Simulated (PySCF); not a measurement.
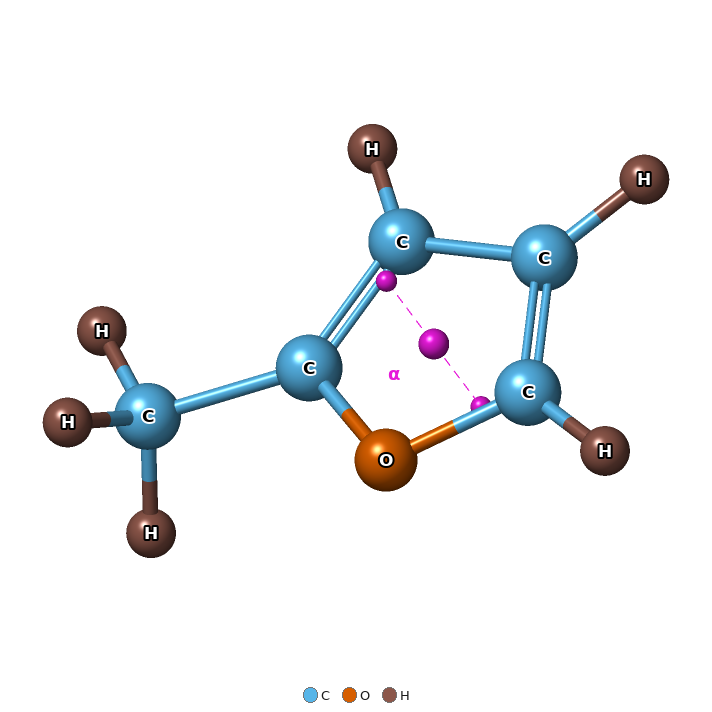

The small points mark where nucleus-independent chemical shifts (NICS) were computed: at the centre of each lettered ring and 1 Å above and below it. The geometry was computed by an optimisation with GFN2-xTB. No frequency run is at hand to confirm it as a minimum. Method: GIAO PBE0/pcSseg-1 NMR shielding, non-relativistic, gas phase (PySCF 2.14.0).

Give NICS(0), NICS(1) and the out-of-plane component NICS(1)zz for each ring (means of the two sides).

```csv
ring,members,NICS(0),NICS(1),NICS(1)zz
α,C4O,−11.7,−10.2,−26.0
```

Values in ppm.

What do the values say about the ring currents?

Ring α: diatropic, as in an aromatic ring. NICS is one index among several.

The PBE0/pcSseg-1 NMR shielding run behind this (12 atoms in its input) took 11 s on one thread of Intel Xeon at 2.3 GHz, with a peak memory of 0.67 GiB. The host was shared with other jobs, which can slow a run.
